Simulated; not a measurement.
BSiH5ClF: several calculations on one system

### Relaxation

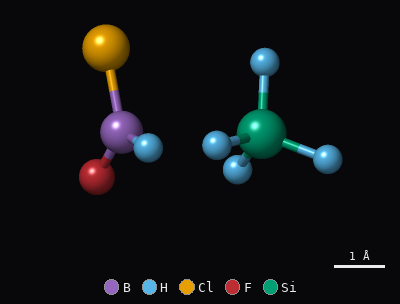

This is the input geometry for a relaxation of BSiH5ClF. Style: ball-and-stick. Shown at a tilt.

The run was meant to prepare an end point of a later path (reaction) calculation, from a guessed geometry; whether the relaxed structure still is that end point isn't judged here.

Level of theory: RKS B3LYP/6-31G*.

Input file:
```yaml
crystal:
  periodic: [false, false, false]
  atoms:
    - { symbol: B, position_ang: [-0.016202, 0.422681, -0.056582] }
    - { symbol: H, position_ang: [-0.026155, 0.817433, 1.060586] }
    - { symbol: Cl, position_ang: [1.472266, 0.477492, -1.015108] }
    - { symbol: F, position_ang: [-1.137674, 0.068413, -0.657743] }
    - { symbol: Si, position_ang: [0.514168, -2.468532, 1.112581] }
    - { symbol: H, position_ang: [-0.481715, -3.111665, 0.219846] }
    - { symbol: H, position_ang: [1.877069, -2.622902, 0.548979] }
    - { symbol: H, position_ang: [0.442965, -3.080995, 2.467684] }
    - { symbol: H, position_ang: [0.216779, -1.033726, 1.249558] }
basis:
  gaussian: { orbitals: "6-31G*" }
hamiltonian:
  xc: b3lyp
relax:
  f_tol: 0.03
  max_steps: 50
```

Command:
```bash
dft run input.yaml --threads 1 --pin off --max-ram 2048MiB --backend cpu --events-out ev --progress --plain --runs-dir out
```

Question: Where does the relaxation end?

Answer: After 35 accepted moves (47 points after the start) the energy has fallen by 28.9 kJ/mol. The largest force component goes from 0.7 to 0.0081 eV/Å. The line search rejected the trial steps at points 8, 9, 11, 17, 20, 23, 27, 29 and more of the run, counted from 0. The forces were under the threshold at step 7 (counted from 0), but the run went on from there. The largest move after the best rigid fit is that of H2, 1.54 Å. Largest moves by element: H 1.54 Å, Cl 1.36 Å, F 1.09 Å, B 0.82 Å, Si 0.64 Å. Some distances before and after: B1–Cl3 1.771 → 1.757 Å, Si5–H9 1.472 → 1.486 Å.

Step by step:

```
step  E − E(0), kJ/mol  largest force component, eV/Å      note
   0              0.00                         0.7000          
   1            -11.59                         0.3013          
   2            -12.78                         1.0051          
   3            -18.15                         0.5673          
   4            -23.64                         0.2025          
   5            -24.37                         0.4029          
   6            -24.91                         0.0301          
   7            -25.11                         0.0176          
   8            -22.17                         1.1040  rejected
   9            -23.61                         0.6824  rejected
  10            -25.21                         0.0900          
  12            -25.37                         0.0886          
  14            -25.52                         0.1727          
  16            -25.86                         0.0699          
  18            -26.10                         0.0759          
  20            -25.48                         0.5752  rejected
  22            -27.13                         0.0800          
  24            -27.38                         0.1106          
  26            -27.78                         0.3364          
  28            -28.15                         0.2123          
  29            -28.09                         0.4103  rejected
  31            -28.40                         0.0482          
  33            -28.46                         0.1449  rejected
  35            -28.61                         0.0655          
  37            -28.73                         0.0126          
  39            -28.78                         0.0477          
  41            -27.64                         0.8027  rejected
  43            -27.54                         0.4559  rejected
  45            -28.82                         0.1333  rejected
  47            -28.90                         0.0081
```

The structure at the end:

```xyz
9

B     0.0665    1.0851   -0.5342
H    -0.6667    1.8030    0.0631
Cl    1.3822    1.7445   -1.4931
F    -0.0983   -0.2224   -0.4855
Si    0.4351   -2.9869    1.4729
H    -0.8474   -3.1780    0.7493
H     1.5475   -2.8587    0.4978
H     0.6839   -4.1590    2.3527
H     0.3587   -1.7594    2.3067
```

After the run, drawn alike:

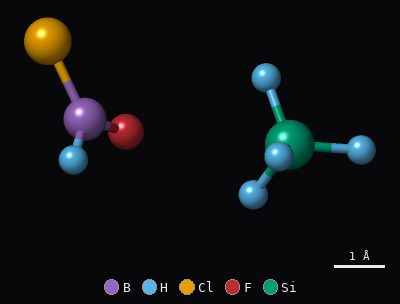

### Relaxation

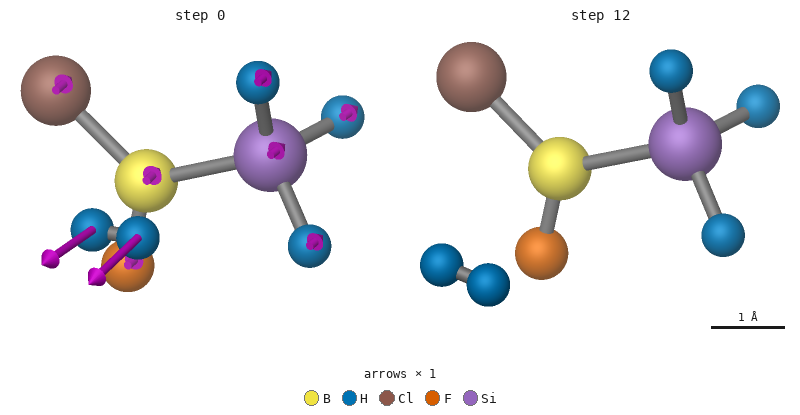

The structure of BSiH5ClF before (left) and after (right) a relaxation, at one scale. The purple arrows give the displacements, at their true length.

The picture is a ball-and-stick view, seen from a free direction.

The run was meant to prepare an end point of a later path (reaction) calculation, from a guessed geometry; whether the relaxed structure still is that end point isn't judged here.

Level of theory: RKS B3LYP/6-31G*.

The input:
```yaml
crystal:
  periodic: [false, false, false]
  atoms:
    - { symbol: B, position_ang: [-0.025894, -0.540372, -0.32016] }
    - { symbol: H, position_ang: [0.632194, 0.371973, 1.800314] }
    - { symbol: Cl, position_ang: [1.200009, 0.36138, -1.236031] }
    - { symbol: F, position_ang: [-1.23515, -0.006257, -0.282721] }
    - { symbol: Si, position_ang: [0.362647, -2.281364, 0.529391] }
    - { symbol: H, position_ang: [0.115867, -3.388577, -0.439328] }
    - { symbol: H, position_ang: [1.779873, -2.351855, 0.971526] }
    - { symbol: H, position_ang: [-0.525209, -2.488079, 1.706717] }
    - { symbol: H, position_ang: [0.557162, -0.20865, 2.200091] }
basis:
  gaussian: { orbitals: "6-31G*" }
hamiltonian:
  xc: b3lyp
relax:
  f_tol: 0.03
  max_steps: 50
```

Run as
```bash
dft run input.yaml --threads 1 --pin off --max-ram 2048MiB --backend cpu --events-out ev --progress --plain --runs-dir out
```

**Summarise the run.**

The largest moves after the best rigid fit, 1.42 Å, are those of H2 and H9. Largest moves by element: H 1.42 Å, Cl 0.49 Å, F 0.44 Å, B 0.44 Å, Si 0.37 Å. Near-neighbour distances that change, for instance: B1–Si5 1.976 → 2.035 Å, H2–H9 0.709 → 0.743 Å. After 11 accepted moves (12 points after the start) the energy has fallen by 5.05 kcal/mol. The largest force component goes from 1.2 to 0.011 eV/Å. The line search rejected the trial step at point 9 of the run, counted from 0. The run took 52 s on 1 thread of Arm Neoverse V1, on a shared host, peak memory 0.17 GiB.

Limits of the set-up: the start holds two separate molecules, 2.4 Å apart at their closest, whose relative position is a soft coordinate and is computed without a dispersion correction.

### Path

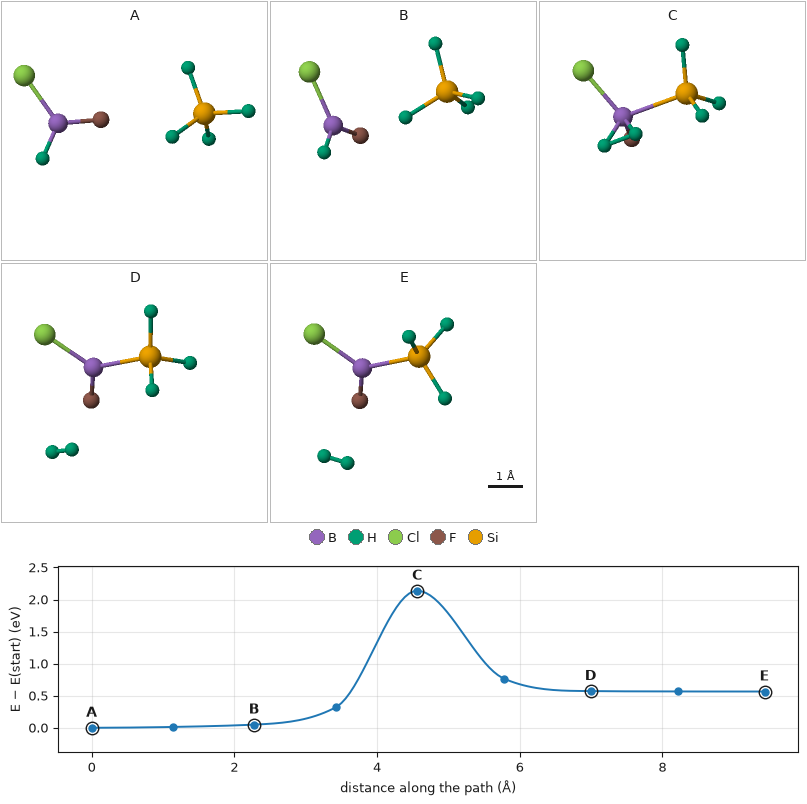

NEB run on BSiH5ClF, made up at the start of BHClF and SiH$_{4}$. Images are numbered from 0 (start) to 8 (end). Frames A to E are images 0, 2, 4, 6, 8. Style: ball-and-stick. Shown at a tilt.

The calculation used RKS B3LYP/6-31G*. Set-up: 7 movable images; climbing image; force threshold 0.05 eV/Å; iteration limit 60; starting path through a guess of the saddle point.

Describe the mechanism and the energy profile.

Answer. Breaking: B–H (1.19 → 4.23 Å), H–Si (1.49 → 4.43 Å). Forming: B–Si (4.55 → 2.03 Å), H–H (4.33 → 0.74 Å). Forward barrier 2.14 eV, backward barrier 1.57 eV, with image 4 at the top; the reaction energy is +0.57 eV. The band converged in 27 iterations. The largest component of the band force went from 36 to 0.043 eV/Å. The climbing image converged on the top of the path. Its vibrational analysis gives 2 imaginary modes over 30i cm⁻¹, so it isn't confirmed as a transition state.

Limits of the set-up: the start holds two separate molecules, 3.2 Å apart at their closest, whose relative position is a soft coordinate and is computed without a dispersion correction.
